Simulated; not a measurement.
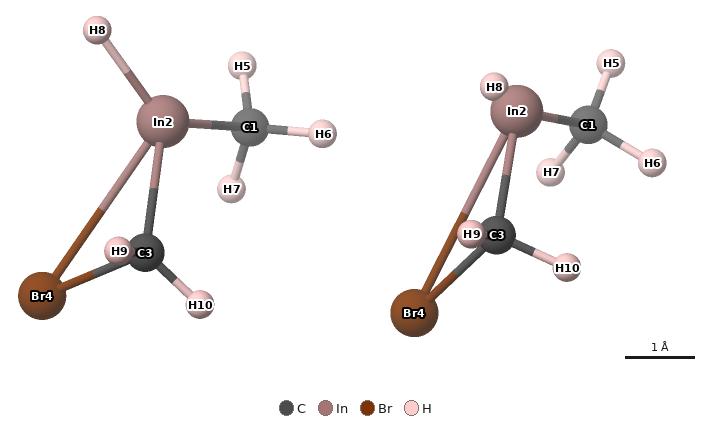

Two geometries of C2H6BrIn (coarse preliminary run), drawn at one scale. One is the start of a relaxation, the other its converged end. A ball-and-stick model, seen from a free direction.

Theory: RKS PBE-D4/def2-SVP. Set-up: force threshold 0.03 eV/Å; at most 200 steps.

Question: Which of the two is the end point?

Answer: The left one is the relaxed one. The start comes from a force field. The largest move after the best rigid fit is that of H8, 1.10 Å. Largest moves by element: H 1.10 Å, Br 0.37 Å, C 0.36 Å, In 0.16 Å. Among the contacts that change: In2–H8 0.504 → 1.743 Å, C1–In2 1.888 → 2.176 Å, In2–C3 1.993 → 2.209 Å, In2–Br4 3.315 → 3.099 Å. Bond angles that change, for instance: In2–C3–Br4 114.5° → 94.8°, In2–C3–H10 105.4° → 117.9°, In2–C1–H5 122.0° → 111.7°. After 16 accepted moves (17 points after the start) the energy has fallen by 11854.9 kJ/mol. The largest force component goes from 670 to 0.008 eV/Å. The line search rejected the trial step at point 16 of the run, counted from 0.

Time and hardware: the run behind this (10 atoms in its input) took 25 s on 4 threads of Arm Neoverse V2. The command was `dft run in.yaml --threads 4 --pin off --events-out ev --progress --plain --max-ram 10444MiB`. The host was shared, so the time is rough. The program was a development build.
